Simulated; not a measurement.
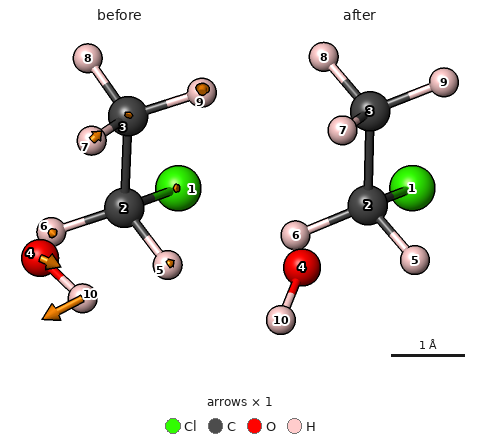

The structure of C₂H₆ClO (charge −1) before (left) and after (right) a constrained relaxation, at one scale. The orange arrows give the displacements, at their true length.

A ball-and-stick model, seen from a free direction.

The reaction that was planned forms C2–O4 and breaks Cl1–C2 (atoms numbered from 1 in input order).

Level of theory: RKS PBE0-D4/def2-SVPD. Set-up: held fixed: the distance between atoms 2 (C) and 4 (O), the distance between atoms 1 (Cl) and 2 (C), counting from 1; force threshold 0.04 eV/Å; at most 150 steps.

Describe what moved and what it gained.

Answer. After 5 geometry steps the energy has fallen by 2.92 kcal/mol. Largest force component left free by the constraints: 0.55 eV/Å at the start, 0.038 eV/Å at the end. H10 moves most after the best rigid fit: 0.66 Å. By element the largest moves are H 0.66 Å, O 0.34 Å, Cl 0.10 Å, C 0.09 Å. Among the contacts that change: C3–H8 1.088 → 1.100 Å, C2–H5 1.082 → 1.090 Å, C3–H7 1.114 → 1.106 Å, O4–H10 0.968 → 0.961 Å. Bond angles that change, for instance: C2–C3–H7 99.7° → 103.4°, H5–C2–H6 111.0° → 108.8°.

Run time: the PBE0-D4/def2-SVPD run behind this (10 atoms in its input) took 11 s (wall time) on 4 threads of virtual AMD Turin. The command was `dft run in.yaml --threads 4 --pin off --events-out ev --progress --plain --max-ram 9574MiB`. The host was shared, and the program was a development build.
